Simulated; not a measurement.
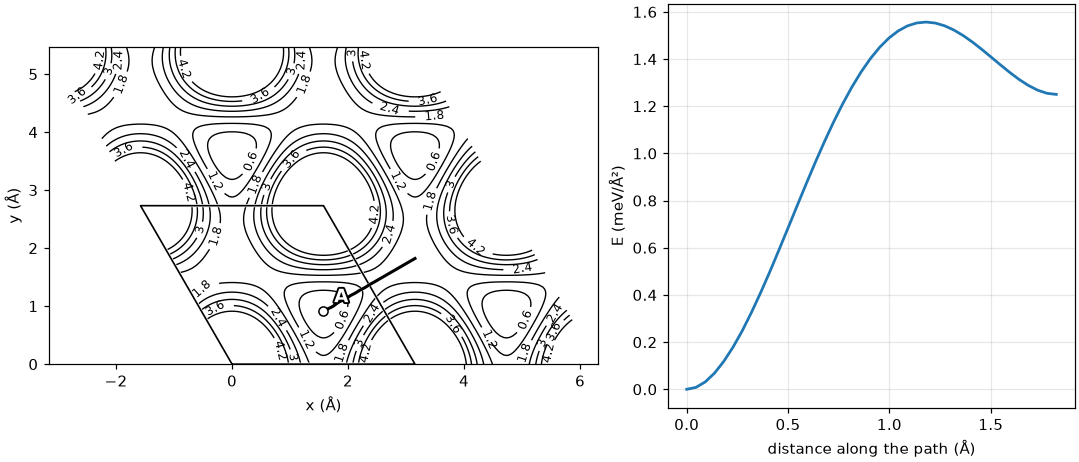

A bilayer of two MoS₂ sheets of the 1H type, the upper one turned by 180 degrees about the normal (6 atoms in the cell). The upper layer of a bilayer is slid over the lower one; relaxed at each slide: nothing; the origin of the map has S6 above S2; the distance between the facing planes is held at 3.29 Å. Places are given modulo a cell vector. The map is drawn in real space over the plane of the slide. The grid has 6 × 6 points; 10 points were computed and 26 follow by symmetry. All energies are given in meV/Å² relative to the lowest grid point. At a held distance the lowest stacking need not be the one that binds best once the distance relaxes. Method: DFT PBE+D3(BJ), scalar-relativistic, plane waves, PAW. Settings: cutoff 420 eV, k-mesh 9×9×1, gaussian smearing 0.05 eV, no spin polarisation.

In the figure: contour lines labelled in meV/Å² (none above 4.2), a line along the lowest path, the outline of one cell of the 2 × 2 shown, the energy along the path at the right, the start A. Between grid points the surface is interpolated.

Describe the path and its barrier.

Answer. The easiest path leads from the well at (4/6, 2/6) of the cell vectors to the well at (2/6, 4/6) of the cell vectors, about 1.3 meV/Å² higher. Its highest point lies about 1.6 meV/Å² above the bottom of the first well on the interpolated surface, at about (0.10, 0.55) of the cell vectors. Seen from the upper well the barrier is about 0.31 meV/Å². This is the barrier on the constrained surface; relaxing the other coordinates would change it.

PAW datasets: the set soft_1.

Timing: the run behind this (6 atoms in its input) took 4 min of wall time on 2 threads of Arm Neoverse N1. The command was `dft run input.yaml --threads 2 --pin off --max-ram 6144MiB --backend cpu --events-out ev --progress --plain --runs-dir out`. The host was shared, so the time is rough. The program was a development build.
